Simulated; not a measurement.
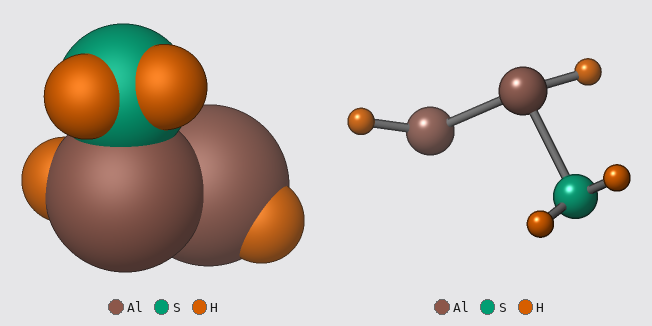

(Drawn from a calculation with the program.)

The same structure drawn twice, from different directions.

Give the formula.

Al₂H₄S, 7 atoms: 2 aluminium, 4 hydrogen and 1 sulfur.

Count the bonded pairs by element.

2 Al–H, 2 S–H, 1 Al–Al, 1 Al–S. Sticks follow a distance rule.

What is the point group of this geometry?

C1.

How many sets of symmetry-equivalent atoms are there?

7: 1 Al, 1 Al, 1 S, 1 H, 1 H, 1 H, 1 H.

The PBE0-D4/def2-TZVP run behind this (7 atoms in its input) needed 34 s of wall time on 2 threads of Intel Xeon Platinum 8175M. The host was shared with other jobs. The program was a development build.
